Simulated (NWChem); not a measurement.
**Run report: C₃H₂F₄, single-point calculation (part 1 of 2)**

System: C₃H₂F₄.
Method: HF/STO-3G, RHF (NWChem 7.3.0).

A bond length was changed on purpose from its optimised value.

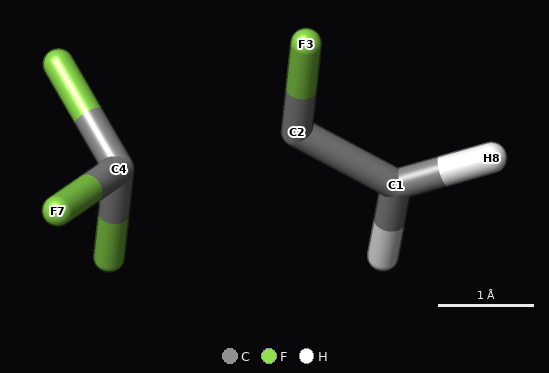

**Figure 1.** The structure (stick view, seen at a tilt; atoms are numbered from 1 in the order of the input). Sticks are drawn by distance; a stretched bond gets none, so the picture shows separate pieces. Bond lengths as drawn: C–C 1.32 Å, C–F 1.33 to 1.34 Å and C–H 1.08 Å.

### The input
```
start c3h2f4
title "C3H2F4"
memory total 2200 mb
geometry units angstrom noautosym nocenter noautoz
 C        0.146039      -1.372654       1.209635
 C       -0.029961      -0.956154      -0.025665
 F       -0.221061      -1.783554      -1.049965
 C       -0.050500       0.909300      -0.615200
 F       -1.218900       1.216800      -1.184200
 F        0.143300       1.739700       0.407600
 F        0.905600       1.134000      -1.519800
 H        0.140839      -2.429854       1.438035
 H        0.296939      -0.656154       2.002835
end
basis spherical bse
 * library STO-3G
end
scf
 thresh 1e-08
 maxiter 80
end
task scf
```

Launched with:
```bash
nwchem c3h2f4.nw > c3h2f4.out
```

### Output
```
Northwest Computational Chemistry Package (NWChem) 7.3.0
             --------------------------------------------------------

           Job information
           ---------------

    nwchem branch   = 7.3.0
    use scalapack   = T
    input           = c3h2f4.nw
    prefix          = c3h2f4.
    data base       = ./c3h2f4.db
    status          = startup
    nproc           =        1

           Memory information
           ------------------

    heap     =     72089598 doubles =      550.0 Mbytes
    stack    =     72089595 doubles =      550.0 Mbytes
    global   =    144179200 doubles =     1100.0 Mbytes (distinct from heap & stack)
    total    =    288358393 doubles =     2200.0 Mbytes
    verify   = yes
    hardfail = no

           Directory information
           ---------------------

  0 permanent = .
  0 scratch   = .

                                NWChem Input Module
                                -------------------

                                      C3H2F4
                                      ------

 Scaling coordinates for geometry "geometry" by  1.889725989
 (inverse scale =  0.529177249)

                             Geometry "geometry" -> ""
                             -------------------------

 Output coordinates in angstroms (scale by  1.889725989 to convert to a.u.)

  No.       Tag          Charge          X              Y              Z
 ---- ---------------- ---------- -------------- -------------- --------------
    1 C                    6.0000     0.14603900    -1.37265400     1.20963500
    2 C                    6.0000    -0.02996100    -0.95615400    -0.02566500
    3 F                    9.0000    -0.22106100    -1.78355400    -1.04996500
    4 C                    6.0000    -0.05050000     0.90930000    -0.61520000
    5 F                    9.0000    -1.21890000     1.21680000    -1.18420000
    6 F                    9.0000     0.14330000     1.73970000     0.40760000
    7 F                    9.0000     0.90560000     1.13400000    -1.51980000
    8 H                    1.0000     0.14083900    -2.42985400     1.43803500
    9 H                    1.0000     0.29693900    -0.65615400     2.00283500

      Atomic Mass
      -----------

      C                 12.000000
      F                 18.998400
      H                  1.007825

 Effective nuclear repulsion energy (a.u.)     313.9584787742

            Nuclear Dipole moment (a.u.)
            ----------------------------
        X                 Y               Z
 ---------------- ---------------- ----------------
    -5.0801560443    17.3088658239   -43.9621980045

            XYZ format geometry
            -------------------
     9
 geometry
 C                     0.14603900    -1.37265400     1.20963500
 C                    -0.02996100    -0.95615400    -0.02566500
 F                    -0.22106100    -1.78355400    -1.04996500
 C                    -0.05050000     0.90930000    -0.61520000
 F                    -1.21890000     1.21680000    -1.18420000
 F                     0.14330000     1.73970000     0.40760000
 F                     0.90560000     1.13400000    -1.51980000
 H                     0.14083900    -2.42985400     1.43803500
 H                     0.29693900    -0.65615400     2.00283500

 ==============================================================================
                                internuclear distances
 ------------------------------------------------------------------------------
       center one      |      center two      | atomic units |  angstroms
 ------------------------------------------------------------------------------
    2 C                |   1 C                |     2.48584  |     1.31545
    3 F                |   2 C                |     2.51433  |     1.33053
    5 F                |   4 C                |     2.52367  |     1.33547
    6 F                |   4 C                |     2.51642  |     1.33163
    7 F                |   4 C                |     2.52327  |     1.33526
    8 H                |   1 C                |     2.04393  |     1.08160
    9 H                |   1 C                |     2.03995  |     1.07949
 ------------------------------------------------------------------------------
                         number of included internuclear distances:          7
 ==============================================================================

 ==============================================================================
                                 internuclear angles
 ------------------------------------------------------------------------------
        center 1       |       center 2       |       center 3       |  degrees
 ------------------------------------------------------------------------------
    2 C                |   1 C                |   8 H                |   120.47
    2 C                |   1 C                |   9 H                |   119.91
    8 H                |   1 C                |   9 H                |   119.62
    1 C                |   2 C                |   3 F                |   123.04
    5 F                |   4 C                |   6 F                |   108.12
    5 F                |   4 C                |   7 F                |   107.40
    6 F                |   4 C                |   7 F                |   108.13
 ------------------------------------------------------------------------------
                            number of included internuclear angles:          7
 ==============================================================================

 Summary of "ao basis" -> "" (spherical)
 ------------------------------------------------------------------------------
       Tag                 Description            Shells   Functions and Types
 ---------------- ------------------------------  ------  ---------------------
 *                           STO-3G                   on all atoms

                      Basis "ao basis" -> "ao basis" (spherical)
                      -----
  [basis functions not shown]

 Summary of "ao basis" -> "ao basis" (spherical)
 ------------------------------------------------------------------------------
       Tag                 Description            Shells   Functions and Types
 ---------------- ------------------------------  ------  ---------------------
 C                           STO-3G                  3        5   2s1p
 F                           STO-3G                  3        5   2s1p
 H                           STO-3G                  1        1   1s

                                 NWChem SCF Module
                                 -----------------

                                      C3H2F4

  ao basis        = "ao basis"
  functions       =    37
  atoms           =     9
  closed shells   =    28
  open shells     =     0
  charge          =   0.00
  wavefunction    = RHF
  input vectors   = atomic
  output vectors  = ./c3h2f4.movecs
  use symmetry    = F
  symmetry adapt  = F

 Summary of "ao basis" -> "ao basis" (spherical)
 ------------------------------------------------------------------------------
       Tag                 Description            Shells   Functions and Types
 ---------------- ------------------------------  ------  ---------------------
 C                           STO-3G                  3        5   2s1p
 F                           STO-3G                  3        5   2s1p
 H                           STO-3G                  1        1   1s

 Forming initial guess at       0.0s

      Superposition of Atomic Density Guess
      -------------------------------------

 Sum of atomic energies:        -504.47365871

      Non-variational initial energy
      ------------------------------

 Total energy =    -505.046482
 1-e energy   =   -1334.607665
 2-e energy   =     515.602704
 HOMO         =      -0.094843
 LUMO         =       0.295616

 Starting SCF solution at       0.1s

 ----------------------------------------------
         Quadratically convergent ROHF

 Convergence threshold     :          1.000E-08
 Maximum no. of iterations :           80
 Final Fock-matrix accuracy:          1.000E-10
 ----------------------------------------------

              iter       energy          gnorm     gmax       time
             ----- ------------------- --------- --------- --------
                 1     -505.2125154450  1.56D+00  7.30D-01      0.1
                 2     -505.4238344224  3.73D-01  1.12D-01      0.3
                 3     -505.4367931365  8.91D-02  4.79D-02      0.4
                 4     -505.4377072089  3.00D-03  1.12D-03      0.7
                 5     -505.4377083131  3.77D-06  1.71D-06      1.0
                 6     -505.4377083131  3.19D-10  1.46D-10      1.5

       Final RHF  results
       ------------------

         Total SCF energy =   -505.437708313087
      One-electron energy =  -1331.401576471349
      Two-electron energy =    512.005389384082
 Nuclear repulsion energy =    313.958478774180

        Time for solution =      1.5s

             Final eigenvalues
             -----------------

              1
    1  -25.9973
    2  -25.9948
    3  -25.9939
    4  -25.9937
    5  -11.2921
    6  -11.1217
    7  -11.0317
    8   -1.6318
    9   -1.5442
   10   -1.5294
   11   -1.5263
   12   -0.9938
   13   -0.8363
   14   -0.7338
   15   -0.6785
   16   -0.6774
   17   -0.6739
   18   -0.5954
   19   -0.5804
   20   -0.5690
   21   -0.5299
   22   -0.5284
   23   -0.5054
   24   -0.4999
   25   -0.4856
   26   -0.4842
   27   -0.3444
   28   -0.3223
   29    0.2963
   30    0.3064
   31    0.5497
   32    0.6046
   33    0.6185
   34    0.6537
   35    0.6802
   36    0.8777
   37    0.9937

                       ROHF Final Molecular Orbital Analysis
                       -------------------------------------

 Vector   12  Occ=2.000000D+00  E=-9.937653D-01
              MO Center=  6.6D-02, -1.2D+00,  6.5D-01, r^2= 1.3D+00
   Bfn.  Coefficient  Atom+Function         Bfn.  Coefficient  Atom+Function
  ----- ------------  ---------------      ----- ------------  ---------------
     2      0.495437  1 C  s                  7      0.430705  2 C  s
    12     -0.232248  3 F  s                  1     -0.190178  1 C  s
    10      0.182576  2 C  pz                 6     -0.155408  2 C  s

 Vector   13  Occ=2.000000D+00  E=-8.363014D-01
              MO Center= -4.6D-02,  9.5D-01, -6.0D-01, r^2= 2.5D+00
   Bfn.  Coefficient  Atom+Function         Bfn.  Coefficient  Atom+Function
  ----- ------------  ---------------      ----- ------------  ---------------
    17      0.616830  4 C  s                 22     -0.342763  5 F  s
    32     -0.342953  7 F  s                 27     -0.339849  6 F  s
    23      0.253422  5 F  px                30     -0.224152  6 F  pz
    33     -0.207833  7 F  px                35      0.197077  7 F  pz
    29     -0.184646  6 F  py                16     -0.179895  4 C  s
```

Timing: the NWChem run behind this (9 atoms in its input) took 2 s of wall time on one thread of AMD EPYC 9R45 (Zen 5). The host was shared, so the time is rough.
